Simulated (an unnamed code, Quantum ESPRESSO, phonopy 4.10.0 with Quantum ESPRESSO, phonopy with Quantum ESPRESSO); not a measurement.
## RbCaHBr2 (P4/mmm): what a setting does to phonons from forces

Which setting is enough for the force constants of RbCaHBr2 (P4/mmm)?

Program: Quantum ESPRESSO 7.5. Level of theory: DFT PBEsol, scalar-relativistic, plane waves, PseudoDojo norm-conserving pseudopotentials (first level). Results are calculated unless marked as measured.

The structure was built from a prototype and need not be the compound's stable phase.

## 1. Starting point

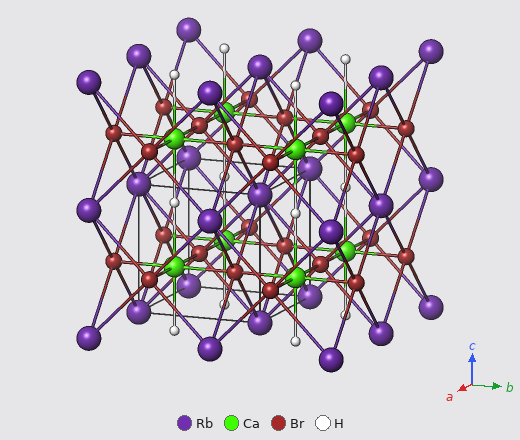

Start, viewed slightly off an axis; rubidium purple, calcium green, bromine red, hydrogen white. 2×2×2 cells are drawn. Some periodic images of atoms are drawn too.

## 2. A first look

A cheap run with smearing and empty bands tells whether the crystal has a gap, which sets the smearing width and the k meshes later on.

This step: DFT PBEsol, scalar-relativistic, plane waves, PAW; PAW set soft_1 (unnamed code).

Input file input.yaml:

```yaml
crystal:
  lattice:
    - [5.38026667, 0.0, 0.0]
    - [0.0, 5.38026667, 0.0]
    - [0.0, 0.0, 5.38026667]
  atoms:
    - { symbol: Rb, position: [0.0, 0.0, 0.0] }
    - { symbol: Ca, position: [0.5, 0.5, 0.5] }
    - { symbol: Br, position: [0.5, 0.0, 0.5] }
    - { symbol: Br, position: [0.0, 0.5, 0.5] }
    - { symbol: H, position: [0.5, 0.5, 0.0] }
kpoints:
  mp_grid: { grid: [4, 4, 4] }
hamiltonian:
  xc: pbesol
  pseudopotentials: { kind: paw, paw: { folder: soft_1 }, xc_functional: pbe }
scf:
  occupations: { method: gaussian, width: 0.1 }
output:
  forces: true
  stress: true
  eigenvalues: true
```

Started as:

```console
dft run input.yaml --threads 2 --pin off --max-ram 5120MiB --backend cpu --events-out ev --progress --plain --runs-dir out
```

Numbers of over 12 decimals in the logs are rounded to 6 here.

Log:

```text
Engine: dft, x86_64-unknown-linux-gnu
Pseudopotentials: kind: paw
Pseudopotential: Rb, paw, valence charge 9, recommended cutoff 420 eV (normal), soft_1/Rb.paw
Pseudopotential: Ca, paw, valence charge 10, recommended cutoff 420 eV (normal), soft_1/Ca.paw
Pseudopotential: Br, paw, valence charge 7, recommended cutoff 420 eV (normal), soft_1/Br.paw
Pseudopotential: H, paw, valence charge 1, recommended cutoff 420 eV (normal), soft_1/H.paw
Functional definition: PBEsol
  exchange = pbesol_x
  correlation = pbesol_c
Crystal: 5 atoms, lattice volume = 155.744 Å³
Basis set: ecut = 420 eV, 2969 PW (Γ), exchange–correlation on 72×72×72 points (8 copies of the dense FFT grid, shifted against one another)
Bands: 22, of which v1, the nominal top of the filled ones, is band 17 counted from 1 (16 counted from 0)
Symmetry: 16 space group operations
[...]
--- Forces (eV/Å), atoms counted from 1 ---
  atom   1  Rb     0.00000000     0.00000000     0.00000000
  atom   2  Ca     0.00000000     0.00000000     0.00000000
  atom   3  Br    -0.00000000    -0.00000000     0.00000000
  atom   4  Br     0.00000000     0.00000000     0.00000000
  atom   5  H      0.00000000     0.00000000     0.00000000
  max |Σ_I F_I| component: 1.18e-30 eV/Å
--- Stress (GPa, compression-positive) ---
        2.938646       0.000000       0.000000
        0.000000       2.938646       0.000000
        0.000000       0.000000      -4.102494
  P = ⅓ Tr σ = 0.5916 GPa (5.916 kbar)
--- Band table (eV; the first three rows and the last of 18) ---
  k-point 0: bands = [... 13 lower, 0.7592, 1.0459, 1.0459, 2.0480, 6.1801, 6.5485, 6.8129, 6.8129, ... 1 higher]
  k-point 1: bands = [... 13 lower, 0.6578, 1.0321, 1.0321, 2.6107, 6.2329, 6.6474, 6.6474, 7.0051, ... 1 higher]
  k-point 2: bands = [... 13 lower, 0.5623, 1.0198, 1.0198, 3.2059, 6.2889, 6.4986, 6.4986, 6.9374, ... 1 higher]
  k-point 17: bands = [... 13 lower, 0.2120, 0.2120, 1.4915, 2.6134, 7.4570, 7.5914, 8.0491, 8.0491, ... 1 higher]
[key lines of the parts left out:]
SCF converged after 8 iterations
Free energy (F): -10505.801884 eV
Fermi energy:    4.693007 eV
```

It took 7.9 s on 2 threads of AMD EPYC 9R14 (Zen 4), shared host; peak memory 0.53 GiB.

Worked out from the results:

```yaml
pressure: 0.5916 GPa
gap_on_the_k_mesh: 2.974 eV
volume_per_atom: 31.15 Å³
```

A gap of 3.0 eV opens on this mesh, so the crystal is taken as an insulator; the start stands at 0.59 GPa.

## 3. The level's own cell, Quantum ESPRESSO PBEsol

A level has its own equilibrium cell, which is sought here. Plane waves with PseudoDojo NC potentials: the basis doesn't move with the atoms and converges with the cutoff.

This step: DFT PBEsol, scalar-relativistic, plane waves, PseudoDojo norm-conserving pseudopotentials (Quantum ESPRESSO 7.5).

Input file relax.py:

```python
import os
import numpy as np
from ase.io import read, write
from ase.calculators.espresso import Espresso, EspressoProfile
from ase.constraints import FixSymmetry
from ase.optimize import BFGS
from ase.filters import FrechetCellFilter

def calculator(label):
    return Espresso(profile=EspressoProfile(command='mpirun -n 2 pw.x -nk 2', pseudo_dir=os.path.abspath('pseudo')), directory=label,
                    pseudopotentials={'Rb': 'Rb.upf', 'Ca': 'Ca.upf', 'Br': 'Br.upf', 'H': 'H.upf'}, kpts=(4, 4, 4),
                    input_data=dict(ecutwfc=75.0, ecutrho=300.0, occupations='smearing', smearing='gaussian', degauss=0.002, conv_thr=1e-10,
                                    mixing_beta=0.7, electron_maxstep=200, tprnfor=True, tstress=True))

atoms = read('POSCAR')
atoms.set_constraint(FixSymmetry(atoms, symprec=1e-3))
atoms.calc = calculator('relax')
opt = BFGS(FrechetCellFilter(atoms), trajectory='relax.traj')
if not opt.run(fmax=0.002, steps=80):
    raise RuntimeError('relaxation not converged')
print('cell', atoms.cell.cellpar().round(4), 'volume per atom', round(atoms.get_volume() / len(atoms), 4))
```

Input file POSCAR:

```
Rb Ca Br H 
 1.0000000000000000
     5.3802666700000001    0.0000000000000000    0.0000000000000000
     0.0000000000000000    5.3802666700000001    0.0000000000000000
     0.0000000000000000    0.0000000000000000    5.3802666700000001
 Rb  Ca  Br  H  
   1   1   2   1
Direct
  0.0000000000000000  0.0000000000000000  0.0000000000000000
  0.5000000000000000  0.5000000000000000  0.5000000000000000
  0.5000000000000000  0.0000000000000000  0.5000000000000000
  0.0000000000000000  0.5000000000000000  0.5000000000000000
  0.5000000000000000  0.5000000000000000  0.0000000000000000
```

Started as:

```console
python relax.py
```

Log:

```text

```

Hardware: 2 MPI ranks.

The run was cut off at its time limit.

No relaxed cell came of it, so the runs below take the starting cell.

## 4. Forces on displaced atoms, shift 0.001 Å

At the zone centre all cells move alike, so single atoms of the unit cell are moved, by 0.001 Å along the few directions that symmetry leaves unlike. No relaxation ended before, so this is the starting cell.

Input file forces.py:

```python
import os
import numpy as np
from ase.io import read, write
from ase.calculators.espresso import Espresso, EspressoProfile
from glob import glob

def calculator(label):
    return Espresso(profile=EspressoProfile(command='mpirun -n 2 pw.x -nk 2', pseudo_dir=os.path.abspath('pseudo')), directory=label,
                    pseudopotentials={'Rb': 'Rb.upf', 'Ca': 'Ca.upf', 'Br': 'Br.upf', 'H': 'H.upf'}, kpts=(4, 4, 4),
                    input_data=dict(ecutwfc=64.0, ecutrho=256.0, occupations='smearing', smearing='gaussian', degauss=0.002, conv_thr=1e-10,
                                    mixing_beta=0.7, electron_maxstep=200, tprnfor=True, tstress=False))

forces = []
for name in sorted(glob('POSCAR-*')):
    atoms = read(name, format='vasp')
    atoms.calc = calculator(name.replace('POSCAR', 'disp'))
    forces.append(atoms.get_forces())
    print(name, 'energy', round(atoms.get_potential_energy(), 6), 'eV  largest force', round(float(abs(forces[-1]).max()), 5), 'eV/A', flush=True)
np.save('forces.npy', np.array(forces))
```

POSCAR is that of step 3.

Input file displace.py:

```python
import phonopy
from phonopy.interface.calculator import read_crystal_structure, write_supercells_with_displacements

cell, info = read_crystal_structure('POSCAR', interface_mode='vasp')
ph = phonopy.Phonopy(cell, supercell_matrix=[1, 1, 1], primitive_matrix='P')
ph.generate_displacements(distance=0.001)
write_supercells_with_displacements('vasp', ph.supercell, ph.supercells_with_displacements)
ph.save('phonopy_disp.yaml')
print(len(ph.supercells_with_displacements), 'displaced supercells of', len(ph.supercell), 'atoms')
```

Started as:

```console
python displace.py
python forces.py
```

Log:

```text
POSCAR-001 energy -2664.821481 eV  largest force 0.0003 eV/A
POSCAR-002 energy -2664.82148 eV  largest force 0.0058 eV/A
POSCAR-003 energy -2664.82148 eV  largest force 0.00538 eV/A
POSCAR-004 energy -2664.821481 eV  largest force 0.00063 eV/A
```

The largest force components lie between 3.0e-4 and 0.0058 eV/Å; forces this small want a tight SCF.

## 5. Force constants by phonopy, shift 0.001 Å

Forces over shifts give the constants, symmetry fills in the rest, and the drift of the forces is removed so that the acoustic modes vanish at Γ.

Input file phonons.py:

```python
import numpy as np
import phonopy

ph = phonopy.load('phonopy_disp.yaml', produce_fc=False, is_nac=False)
f = np.load('forces.npy')
ph.forces = f - f.mean(axis=1, keepdims=True)
ph.produce_force_constants()
ph.symmetrize_force_constants()
ph.run_qpoints([[0, 0, 0]])
print('THz', np.round(ph.qpoints.frequencies[0], 3))
ph.set_irreps([0, 0, 0], degeneracy_tolerance=0.05)
ph.show_irreps()
```

Started as:

```console
python phonons.py
```

Log:

```text
THz [-7.033 -0.829 -0.719 -0.719 -0.     0.     0.     1.127  1.238  1.238
  4.973  8.594  8.594 12.328 12.328]

-------------------------------
  Irreducible representations
-------------------------------
q-point: [0. 0. 0.]
Point group: 4/mmm
Point group at q-point: 4/mmm

Original rotation matrices:

     1         2         3         4         5         6
 --------  --------  --------  --------  --------  --------
  1  0  0  -1  0  0   0 -1  0   0  1  0  -1  0  0   1  0  0
  0  1  0   0 -1  0   1  0  0  -1  0  0   0 -1  0   0  1  0
  0  0  1   0  0 -1   0  0  1   0  0 -1   0  0  1   0  0 -1

     7         8         9        10        11        12
 --------  --------  --------  --------  --------  --------
  0  1  0   0 -1  0   1  0  0  -1  0  0   0 -1  0   0  1  0
 -1  0  0   1  0  0   0 -1  0   0  1  0  -1  0  0   1  0  0
  0  0  1   0  0 -1   0  0 -1   0  0  1   0  0 -1   0  0  1

    13        14        15        16
 --------  --------  --------  --------
 -1  0  0   1  0  0   0  1  0   0 -1  0
  0  1  0   0 -1  0   1  0  0  -1  0  0
  0  0 -1   0  0  1   0  0 -1   0  0  1

Transformation matrix:

 1.000  0.000  0.000
 0.000  1.000  0.000
 0.000  0.000  1.000

Rotation matrices after transformation matrix:

     E         i        C4        S4        C2        sgh
 --------  --------  --------  --------  --------  --------
  1  0  0  -1  0  0   0 -1  0   0  1  0  -1  0  0   1  0  0
  0  1  0   0 -1  0   1  0  0  -1  0  0   0 -1  0   0  1  0
  0  0  1   0  0 -1   0  0  1   0  0 -1   0  0  1   0  0 -1

    C4        S4        C2'       sgv      C2''       sgd
 --------  --------  --------  --------  --------  --------
  0  1  0   0 -1  0   1  0  0  -1  0  0   0 -1  0   0  1  0
 -1  0  0   1  0  0   0 -1  0   0  1  0  -1  0  0   1  0  0
  0  0  1   0  0 -1   0  0 -1   0  0  1   0  0 -1   0  0  1

    C2'       sgv      C2''       sgd
 --------  --------  --------  --------
 -1  0  0   1  0  0   0  1  0   0 -1  0
  0  1  0   0 -1  0   1  0  0  -1  0  0
  0  0 -1   0  0  1   0  0 -1   0  0  1

Character table:

  1 (  -7.033): A2u
    ( 1,   0.0) ( 1, 180.0) ( 1,   0.0) ( 1, 180.0) ( 1,   0.0) ( 1, 180.0)
    ( 1,   0.0) ( 1, 180.0) ( 1, 180.0) ( 1,   0.0) ( 1, 180.0) ( 1,   0.0)
    ( 1, 180.0) ( 1,   0.0) ( 1, 180.0) ( 1,   0.0)

  2 (  -0.829): B2u
    ( 1,   0.0) ( 1, 180.0) ( 1, 180.0) ( 1,   0.0) ( 1,   0.0) ( 1, 180.0)
    ( 1, 180.0) ( 1,   0.0) ( 1, 180.0) ( 1,   0.0) ( 1,   0.0) ( 1, 180.0)
    ( 1, 180.0) ( 1,   0.0) ( 1,   0.0) ( 1, 180.0)

  3 (  -0.719): Eu
    ( 2,   0.0) ( 2, 180.0) ( 0,   0.0) ( 0,   0.0) ( 2, 180.0) ( 2,   0.0)
    ( 0,   0.0) ( 0,   0.0) ( 0,   0.0) ( 0,   0.0) ( 0,   0.0) ( 0,   0.0)
    ( 0,   0.0) ( 0,   0.0) ( 0,   0.0) ( 0,   0.0)

  5 (  -0.000): Not found. Try adjusting tolerance value in IRREPS.
    ( 3,   0.0) ( 3, 180.0) ( 1,   0.0) ( 1, 180.0) ( 1, 180.0) ( 1,   0.0)
    ( 1,   0.0) ( 1, 180.0) ( 1, 180.0) ( 1,   0.0) ( 1, 180.0) ( 1,   0.0)
    ( 1, 180.0) ( 1,   0.0) ( 1, 180.0) ( 1,   0.0)

  8 (   1.127): A2u
    ( 1,   0.0) ( 1, 180.0) ( 1,   0.0) ( 1, 180.0) ( 1,   0.0) ( 1, 180.0)
    ( 1,   0.0) ( 1, 180.0) ( 1, 180.0) ( 1,   0.0) ( 1, 180.0) ( 1,   0.0)
    ( 1, 180.0) ( 1,   0.0) ( 1, 180.0) ( 1,   0.0)

  9 (   1.238): Eu
    ( 2,   0.0) ( 2, 180.0) ( 0,   0.0) ( 0,   0.0) ( 2, 180.0) ( 2,   0.0)
    ( 0,   0.0) ( 0,   0.0) ( 0,   0.0) ( 0,   0.0) ( 0,   0.0) ( 0,   0.0)
    ( 0,   0.0) ( 0,   0.0) ( 0,   0.0) ( 0,   0.0)

 11 (   4.973): A2u
    ( 1,   0.0) ( 1, 180.0) ( 1,   0.0) ( 1, 180.0) ( 1,   0.0) ( 1, 180.0)
    ( 1,   0.0) ( 1, 180.0) ( 1, 180.0) ( 1,   0.0) ( 1, 180.0) ( 1,   0.0)
    ( 1, 180.0) ( 1,   0.0) ( 1, 180.0) ( 1,   0.0)

 12 (   8.594): Eu
    ( 2,   0.0) ( 2, 180.0) ( 0,   0.0) ( 0,   0.0) ( 2, 180.0) ( 2,   0.0)
    ( 0,   0.0) ( 0,   0.0) ( 0,   0.0) ( 0,   0.0) ( 0,   0.0) ( 0,   0.0)
    ( 0,   0.0) ( 0,   0.0) ( 0,   0.0) ( 0,   0.0)

 14 (  12.328): Eu
    ( 2,   0.0) ( 2, 180.0) ( 0,   0.0) ( 0,   0.0) ( 2, 180.0) ( 2,   0.0)
    ( 0,   0.0) ( 0,   0.0) ( 0,   0.0) ( 0,   0.0) ( 0,   0.0) ( 0,   0.0)
    ( 0,   0.0) ( 0,   0.0) ( 0,   0.0) ( 0,   0.0)
```

Numbers from this step:

* highest optical zone-centre mode (no LO-TO term): 411.2 cm⁻¹
* lowest optical zone-centre mode: -234.6 cm⁻¹

No LO-TO term; unit eigenvectors of the mass-weighted matrix. The modes at Γ (shares of kinetic energy by element, %) (negative means imaginary):

```csv
mode,frequency (cm⁻¹),Rb %,Ca %,Br %,H %
1,-234.6,0,38,5,57
2,-27.7,0,0,100,0
3,-24.0,65,12,22,2
4,-24.0,65,12,22,2
5,0.0,30,14,56,0
6,0.0,30,14,56,0
7,0.0,30,14,56,0
8,37.6,68,1,31,0
9,41.3,5,10,84,1
10,41.3,5,10,84,1
11,165.9,2,47,9,43
12,286.7,0,60,38,1
13,286.7,0,60,38,1
14,411.2,0,4,0,96
15,411.2,0,4,0,96
```

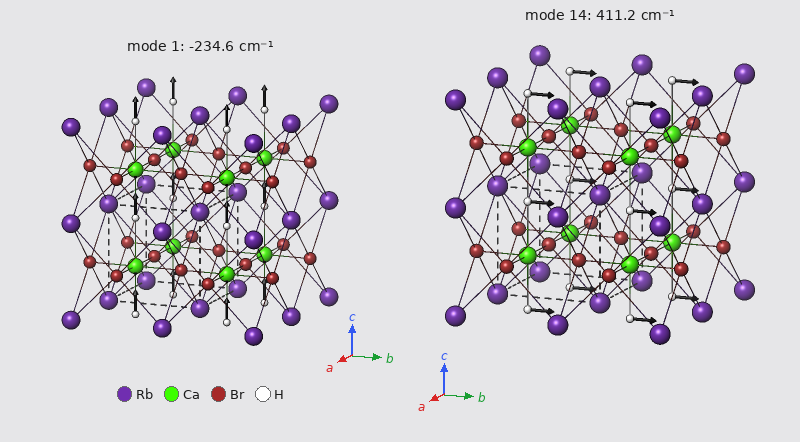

Displacement patterns of modes 1 and 14 at Γ; arrows are exaggerated. 2×2×2 cells are drawn. Some periodic images of atoms are drawn too.

The lowest optical mode at Γ is imaginary, 235i cm⁻¹.

## 6. Displaced cells, shift 0.005 Å

A small shift can drown in the noise of the forces and a large one picks up anharmonic terms, so the shift is scanned. No relaxation ended before, so this is the starting cell.

forces.py is that of step 4.

POSCAR is that of step 4.

displace.py: that of step 4 with these lines changed.

```diff
@@ -5,3 +5,3 @@
 ph = phonopy.Phonopy(cell, supercell_matrix=[1, 1, 1], primitive_matrix='P')
-ph.generate_displacements(distance=0.001)
+ph.generate_displacements(distance=0.005)
 write_supercells_with_displacements('vasp', ph.supercell, ph.supercells_with_displacements)
```

Started as:

```console
python displace.py
python forces.py
```

Log:

```text
POSCAR-001 energy -2664.821478 eV  largest force 0.00149 eV/A
POSCAR-002 energy -2664.821438 eV  largest force 0.02894 eV/A
POSCAR-003 energy -2664.821441 eV  largest force 0.02687 eV/A
POSCAR-004 energy -2664.821478 eV  largest force 0.00313 eV/A
```

The largest force components lie between 0.0015 and 0.029 eV/Å; forces this small want a tight SCF.

## 7. Force constants by phonopy, shift 0.005 Å

phonons.py is that of step 5.

Started as:

```console
python phonons.py
```

Log:

```text
THz [-7.029 -0.831 -0.714 -0.714 -0.    -0.     0.     1.119  1.245  1.245
  4.964  8.59   8.59  12.333 12.333]

-------------------------------
  Irreducible representations
-------------------------------
q-point: [0. 0. 0.]
Point group: 4/mmm
Point group at q-point: 4/mmm

Original rotation matrices:

     1         2         3         4         5         6
 --------  --------  --------  --------  --------  --------
  1  0  0  -1  0  0   0 -1  0   0  1  0  -1  0  0   1  0  0
  0  1  0   0 -1  0   1  0  0  -1  0  0   0 -1  0   0  1  0
  0  0  1   0  0 -1   0  0  1   0  0 -1   0  0  1   0  0 -1

     7         8         9        10        11        12
 --------  --------  --------  --------  --------  --------
[...]
13        14        15        16
 --------  --------  --------  --------
 -1  0  0   1  0  0   0  1  0   0 -1  0
  0  1  0   0 -1  0   1  0  0  -1  0  0
  0  0 -1   0  0  1   0  0 -1   0  0  1

Transformation matrix:

 1.000  0.000  0.000
 0.000  1.000  0.000
 0.000  0.000  1.000

Rotation matrices after transformation matrix:

[...]
0  0  1   0  0 -1   0  0 -1   0  0  1   0  0 -1   0  0  1

    C2'       sgv      C2''       sgd
 --------  --------  --------  --------
 -1  0  0   1  0  0   0  1  0   0 -1  0
  0  1  0   0 -1  0   1  0  0  -1  0  0
  0  0 -1   0  0  1   0  0 -1   0  0  1

Character table:

  1 (  -7.029): A2u
    ( 1,   0.0) ( 1, 180.0) ( 1,   0.0) ( 1, 180.0) ( 1,   0.0) ( 1, 180.0)
    ( 1,   0.0) ( 1, 180.0) ( 1, 180.0) ( 1,   0.0) ( 1, 180.0) ( 1,   0.0)
    ( 1, 180.0) ( 1,   0.0) ( 1, 180.0) ( 1,   0.0)

  2 (  -0.831): B2u
    ( 1,   0.0) ( 1, 180.0) ( 1, 180.0) ( 1,   0.0) ( 1,   0.0) ( 1, 180.0)
[...]
( 1, 180.0) ( 1,   0.0) ( 1,   0.0) ( 1, 180.0)

  3 (  -0.714): Eu
[...]
( 0,   0.0) ( 0,   0.0) ( 0,   0.0) ( 0,   0.0)

  5 (  -0.000): Not found. Try adjusting tolerance value in IRREPS.
[...]
8 (   1.119): A2u
[...]
9 (   1.245): Eu
[...]
11 (   4.964): A2u
[...]
12 (   8.590): Eu
[...]
( 0,   0.0) ( 0,   0.0) ( 0,   0.0) ( 0,   0.0)

 14 (  12.333): Eu
    ( 2,   0.0) ( 2, 180.0) ( 0,   0.0) ( 0,   0.0) ( 2, 180.0) ( 2,   0.0)
    ( 0,   0.0) ( 0,   0.0) ( 0,   0.0) ( 0,   0.0) ( 0,   0.0) ( 0,   0.0)
    ( 0,   0.0) ( 0,   0.0) ( 0,   0.0) ( 0,   0.0)
```

The highest optical mode goes from 411.2 cm⁻¹ in the first run to 411.4 cm⁻¹ in the same cell.

## 8. Side by side: Quantum ESPRESSO PBEsol PseudoDojo 64, shift 0.001 A and Quantum ESPRESSO PBEsol PseudoDojo 64, shift 0.005 A

Modes are matched by rank at each shared wavevector, so modes of unlike symmetry can be paired where their order differs.

Worked out from the results:

| Property | Result |
| --- | --- |
| root-mean-square difference | 0.2 cm⁻¹ |
| largest difference | 0.31 cm⁻¹ |

Mode numbers are those of the first run; the acoustic modes at Γ are left out. Frequencies side by side, by row:

```csv
q (reciprocal lattice),mode,"Quantum ESPRESSO PBEsol PseudoDojo 64, shift 0.001 A (cm⁻¹)","Quantum ESPRESSO PBEsol PseudoDojo 64, shift 0.005 A (cm⁻¹)"
0 0 0,1,-234.6,-234.5
0 0 0,2,-27.67,-27.73
0 0 0,3,-24,-23.83
0 0 0,4,-24,-23.83
0 0 0,8,37.59,37.31
0 0 0,9,41.3,41.54
0 0 0,10,41.3,41.54
0 0 0,11,165.9,165.6
0 0 0,12,286.7,286.5
0 0 0,13,286.7,286.5
0 0 0,14,411.2,411.4
0 0 0,15,411.2,411.4
```

The largest difference on the solved modes is 0.31 cm⁻¹, 0.075 % of the first level's highest frequency.

## 9. Forces on displaced atoms, shift 0.05 Å

No relaxation ended before, so this is the starting cell.

forces.py is that of step 6.

POSCAR is that of step 6.

displace.py: that of step 6 with these lines changed.

```diff
@@ -5,3 +5,3 @@
 ph = phonopy.Phonopy(cell, supercell_matrix=[1, 1, 1], primitive_matrix='P')
-ph.generate_displacements(distance=0.005)
+ph.generate_displacements(distance=0.05)
 write_supercells_with_displacements('vasp', ph.supercell, ph.supercells_with_displacements)
```

Started as:

```console
python displace.py
python forces.py
```

Log:

```text
POSCAR-001 energy -2664.821179 eV  largest force 0.01502 eV/A
POSCAR-002 energy -2664.817122 eV  largest force 0.29026 eV/A
POSCAR-003 energy -2664.817463 eV  largest force 0.26878 eV/A
POSCAR-004 energy -2664.821145 eV  largest force 0.03122 eV/A
```

Hardware: 2 MPI ranks.

The largest force components lie between 0.015 and 0.29 eV/Å.

(Continued in part 2 of 2.)

[Host names and launcher messages were left out of these logs when they were recorded.]

[Logs are printed without paths, hosts, clocks, repeated set-up lines and the standing remarks that a program may print on its own settings, such as how far it seeks lower states.]

[Hosts, paths, dates, database ids (printed as entryN), source tags and the programs' standing remarks are cut or masked in the printed files.]
